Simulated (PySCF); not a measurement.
# C$_{3}$H$_{10}$OSi: core-level calculation

- system: C$_{3}$H$_{10}$OSi, SMILES CC(C)O[SiH3]
- method: delta-SCF UKS SCAN, pcX-1 on the ionised atom, pcseg-1 elsewhere, spin-free X2C (PySCF 2.14.0)

Figures and captions count atoms from 1; the log counts them from 0 in places.

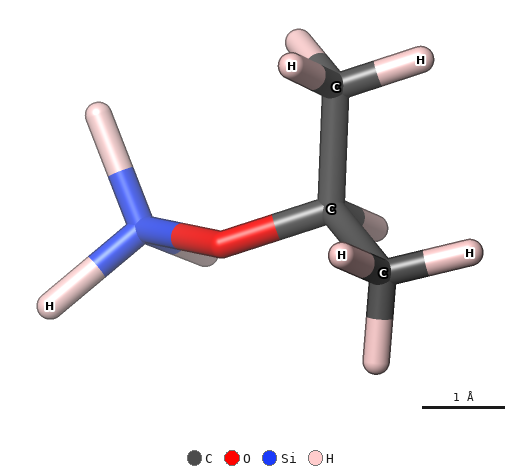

*The input geometry (stick view, seen at a tilt).*

Input file:
```
{"job": {"kind": "xps", "basis": "pcX-1"}, "charge": 0, "multiplicity": 1}
C     -0.672133     1.327996     0.462214
C     -0.321688    -0.148566     0.541830
C     -1.549524    -1.035141     0.597400
O      0.440219    -0.543630    -0.584896
Si     2.051962    -0.218361    -0.827916
H     -1.274431     1.636677     1.329928
H     -1.249321     1.530115    -0.453481
H      0.233332     1.954201     0.439946
H      0.277797    -0.319363     1.459981
H     -1.253580    -2.093411     0.629334
H     -2.158074    -0.812231     1.486469
H     -2.167561    -0.879688    -0.300458
H      2.817071    -0.440308     0.441690
H      2.524282    -1.152799    -1.885528
H      2.292053     1.189202    -1.276595
```

The first line tells a small driver script what to run in PySCF; the rest is the geometry in Å.

Command:
```bash
OMP_NUM_THREADS=1 python <driver script> task.json out
```

Output:
```
ground state, core basis on atom 0 (C), 134 functions
  cycle   1  E = -485.46415765  |g| = 7.11e-01
  cycle   2  E = -485.17549143  |g| = 1.37e+00
  cycle   3  E = -485.56549517  |g| = 1.86e-01
  cycle   4  E = -485.57280988  |g| = 5.08e-02
  cycle   5  E = -485.57342236  |g| = 1.08e-02
  cycle   6  E = -485.57344773  |g| = 4.60e-03
  cycle   7  E = -485.57345375  |g| = 6.84e-04
  cycle   8  E = -485.57345423  |g| = 1.80e-04
  E(ground) = -485.61549431 Eh
hole in C 1s of atom 0
  cycle   1  E = -474.33830417  |g| = 1.50e+00
  cycle   2  E = -473.76094095  |g| = 1.74e+00
[... 54 cycles left out ...]
  cycle  10  E = -417.77764552  |g| = 1.81e-04
  E(ion) = -417.78487215 Eh   <S^2> = 0.7522   hole on atom = 1.000   binding energy = 1847.320 eV
hole in Si 2p of atom 4
  cycle   1  E = -481.38847869  |g| = 1.22e+00
  cycle   2  E = -481.32645676  |g| = 1.03e+00
  cycle   3  E = -481.65539693  |g| = 3.11e-01
  cycle   4  E = -481.69103284  |g| = 1.60e-01
  cycle   5  E = -481.70035667  |g| = 4.66e-02
  cycle   6  E = -481.70131632  |g| = 1.36e-02
  cycle   7  E = -481.70140643  |g| = 2.72e-03
  cycle   8  E = -481.70141186  |g| = 8.65e-04
  cycle   9  E = -481.70141153  |g| = 2.49e-04
  E(ion) = -481.71153962 Eh   <S^2> = 0.7514   hole on atom = 1.002   binding energy = 107.786 eV
  2p3/2 = 107.537 eV   2p1/2 = 108.160 eV
```

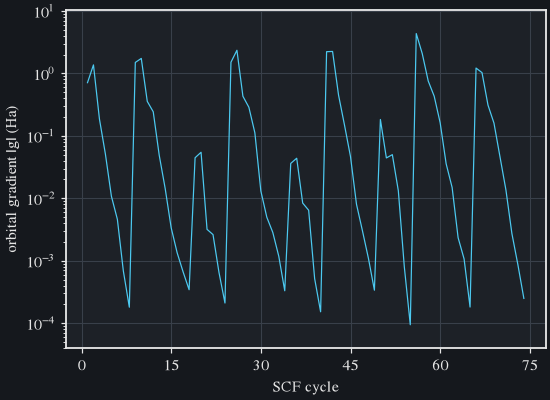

*Convergence of the self-consistent field: orbital gradient |g| against the SCF cycle.*

All cycles printed in the log are drawn one after another.

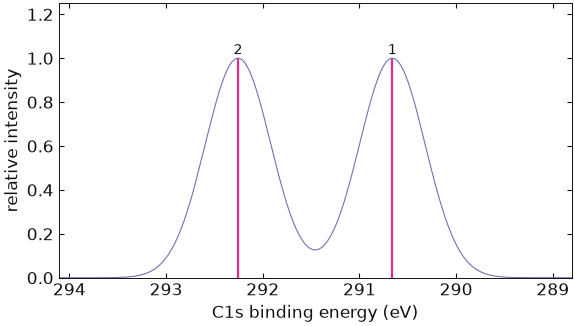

*C1s binding energies by ΔSCF of the atoms computed, labelled by atom number, with a Gaussian envelope of 0.8 eV full width.*

They run from 290.66 eV (atom 1) to 292.26 eV (atom 2).

Results in brief:

```json
{"quantity": "outcome", "value": "converged"}
{"quantity": "hardware", "value": "1 CPU thread, shared host"}
{"quantity": "wall time", "value": "53 s"}
{"quantity": "peak memory", "value": "0.56 GiB"}
```

Hardware used: one thread of Arm Neoverse N1. The machine was shared with other jobs.
